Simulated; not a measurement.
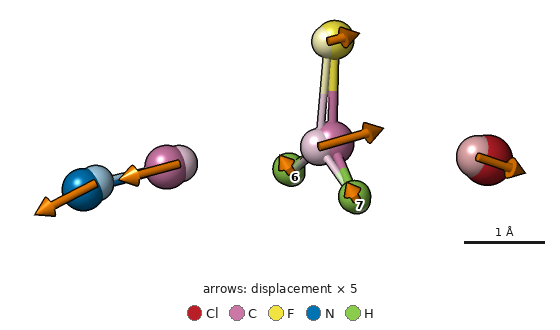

This is a saddle-point search of C2H2ClFN (charge −1) (coarse preliminary run). The starting structure is drawn faded, the final one solid; orange arrows show the displacements, 5 times their true length. The two geometries are superimposed by the best rigid fit.

Style: ball-and-stick. Shown at a tilt.

The reaction that was planned forms C2–C4 and breaks Cl1–C2 (atoms numbered from 1 in input order).

Method: RKS PBE0-D4/def2-SVPD.

Input file:
```yaml
crystal:
  periodic: [false, false, false]
  atoms:
    - {symbol: Cl, position_ang: [-1.512786, -0.740996, -1.955803]}
    - {symbol: C, position_ang: [-0.205576, -0.175722, -0.250514]}
    - {symbol: F, position_ang: [-0.115765, -1.438031, 0.187697]}
    - {symbol: C, position_ang: [0.905000, 0.622312, 1.124845]}
    - {symbol: N, position_ang: [1.546851, 1.206188, 1.903909]}
    - {symbol: H, position_ang: [0.457613, 0.128823, -1.047708]}
    - {symbol: H, position_ang: [-1.075436, 0.397426, 0.037474]}
basis:
  gaussian: {orbitals: def2-SVPD}
total_charge: -1
hamiltonian: {xc: pbe0, dispersion: d4}
saddle:
  f_tol: 0.04
  max_steps: 70
  order_check: false
  mode_guess:
    - [-0.5884, -0.2544, -0.7675]
    - [1.1610, 0.6659, 1.4766]
    - [0.0000, 0.0000, 0.0000]
    - [-0.5726, -0.4115, -0.7091]
    - [0.0000, 0.0000, 0.0000]
    - [0.0000, 0.0000, 0.0000]
    - [0.0000, 0.0000, 0.0000]
```

> What happened in the run?

The largest moves after the best rigid fit, 0.18 Å, are those of C2 and N5. By element the largest moves are C 0.18 Å, N 0.18 Å, Cl 0.15 Å, F 0.09 Å, H 0.06 Å. Near-neighbour distances that change, for instance: C2–C4 1.940 → 2.295 Å, Cl1–C2 2.222 → 2.192 Å, C2–F3 1.339 → 1.315 Å. The search converged after 12 steps with a largest force component of 0.00065 eV/Å and a curvature of −9.88 eV/Å² along the mode that it followed.

The run behind this (7 atoms in its input) took 63 s of wall time on 4 threads (processor not recorded). The program was a development build.
